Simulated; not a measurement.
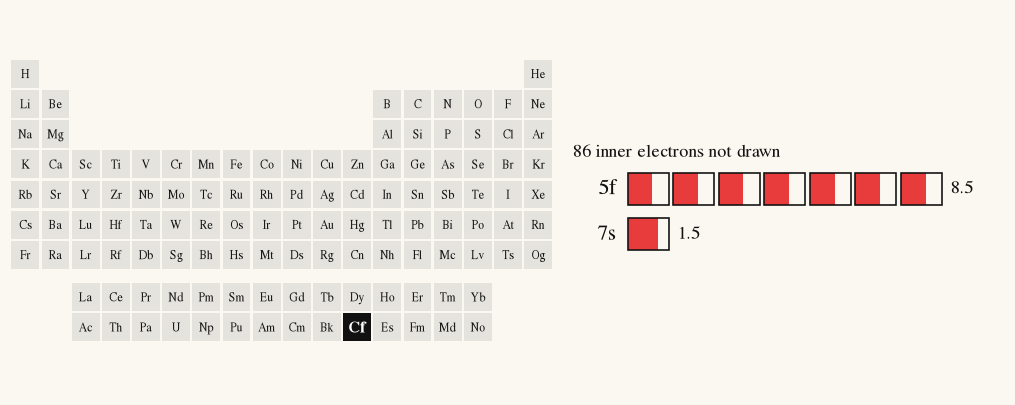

Figure 1. Left, the place of californium in the periodic table; right, the outer shells as the input fills them: a box for each of the 2l + 1 orbitals, shaded by the share of the shell that is filled, with the electron count at the right.

# Atomic calculation for Cf²⁺

System: the Cf²⁺ ion in the configuration [Rn] 5f8.5 7s1.5 (open shells shared over both j by 2j + 1).
Method: Dirac Kohn-Sham, PBE, spin-unpolarised, spherical densities, finite nucleus (the in-house radial solver).

## Results in brief

- outcome: converged
- total energy: −33074.5355 hartree
- kinetic energy: 41981.4658 hartree
- electron–nucleus energy: −86660.4489 hartree
- Hartree energy: 12142.7705 hartree
- exchange–correlation energy: −538.322878 hartree
- radius at density 0.001 e/bohr³: 4.36 bohr
- SCF iterations: 15
- hardware: 1 CPU thread, shared host

## Input file
```
Z 98
configuration [Rn] 5f8.5 7s1.5
relativity Dirac
functional pbe,pbe
spin unpolarised
j_filling average
nucleus finite rms 5.8435 fm
c 137.035999084
```

Energies in input and log are in hartree, lengths in bohr (the nuclear radius in fm).

## Log
```
1s1/2   1   2.0000       -4965.97963691
2s1/2   1   2.0000        -951.19243194
2p1/2   1   2.0000        -920.56998053
2p3/2   1   4.0000        -727.05920662
3s1/2   1   2.0000        -245.55176959
3p1/2   1   2.0000        -231.26985239
3p3/2   1   4.0000        -185.94799943
3d3/2   1   4.0000        -163.33937548
3d5/2   1   6.0000        -154.49711440
4s1/2   1   2.0000         -65.45519663
4p1/2   1   2.0000         -58.83101076
4p3/2   1   4.0000         -46.64189623
4d3/2   1   4.0000         -36.13028057
4d5/2   1   6.0000         -33.94226206
4f5/2   1   6.0000         -20.09578250
4f7/2   1   8.0000         -19.49606831
5s1/2   1   2.0000         -15.59218418
5p1/2   1   2.0000         -12.88631016
5p3/2   1   4.0000          -9.78480997
5d3/2   1   4.0000          -5.80690595
5d5/2   1   6.0000          -5.34366915
5f5/2   1   3.6429          -1.02944839
5f7/2   1   4.8571          -0.96399312
6s1/2   1   2.0000          -2.87355332
6p1/2   1   2.0000          -2.05311559
6p3/2   1   4.0000          -1.53409950
7s1/2   1   1.5000          -0.65969475
Etot -33074.535544385944
Ekin 41981.46577471269
Encl -86660.44890947765
Eh 12142.770468344082
Exc -538.3228779650676
err 1.0687303166909064e-08
it 15
```

## Slater integrals of the outer shells (hartree)

| integral | value |
| --- | --- |
| F0(7s1/2,7s1/2) | 0.2880 |
| F0(7s1/2,5f7/2) | 0.3617 |
| G3(7s1/2,5f7/2) | 0.0223 |
| F0(7s1/2,5f5/2) | 0.3626 |
| G3(7s1/2,5f5/2) | 0.0212 |
| F0(7s1/2,6p3/2) | 0.3456 |
| G1(7s1/2,6p3/2) | 0.0462 |
| F0(5f7/2,5f7/2) | 0.8076 |

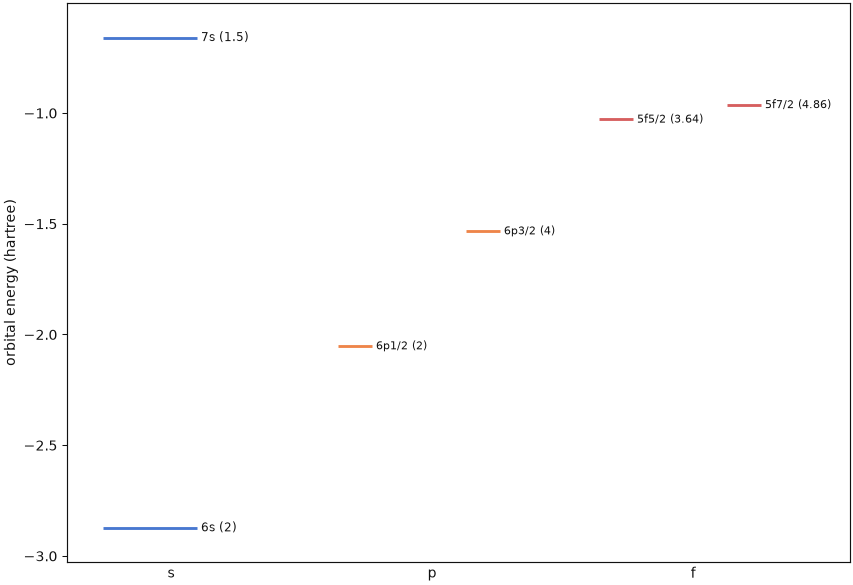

Figure 2. The outer levels are drawn by angular momentum (occupations in brackets, the lower j at the left of each column). The highest occupied level is 7s at −0.660 hartree. The highest 5 occupied levels, from the top down, are 7s (−0.660 hartree), 5f7/2 (−0.964 hartree), 5f5/2 (−1.03 hartree), 6p3/2 (−1.53 hartree), 6p1/2 (−2.05 hartree). Spin-orbit splittings: 5f 0.0655 hartree, 6p 0.519 hartree.

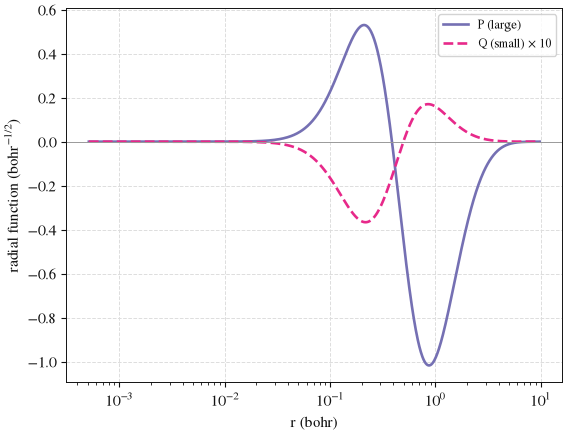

Figure 3. The large and small radial components of one occupied spinor. It is 5f7/2. The spinor has κ = −4: the large component has l = 3 and 1 radial node (r = 0.388 bohr), the small one has l = 4. The small component carries 0.047 % of the norm; ⟨r⟩ = 1.13 bohr and the eigenvalue is −26.2 eV. The nodes of P give n − l − 1 and its extent picks the shell; Q has as many nodes as P for κ < 0 and one more for κ > 0.

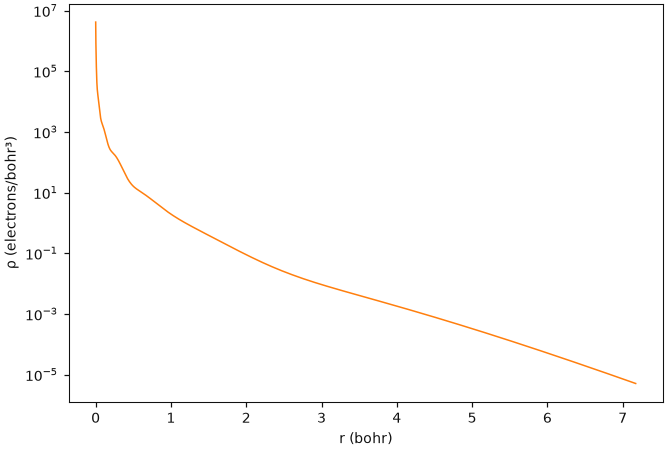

Figure 4. The electron density ρ(r) on a logarithmic scale. The density falls from 4.2×10⁶ electrons/bohr³ at the inner end (r = 0.00051 bohr) to 0.001 at r = 4.36 bohr, a common measure of the size of an atom or ion. The highest occupied orbital, 7s (⟨r⟩ = 3.12 bohr, −18.0 eV), is also the most diffuse and sets the fall-off far out: over the last part drawn ln ρ falls by 2.0 per bohr, against 2√(−2ε) = 2.3 for the pure exponential. The steps in the slope mark the shells; the radial density has its minima at 0.017, 0.068 and 0.19 bohr.

The run behind this took 0.18 s of wall time on one thread (processor not recorded).
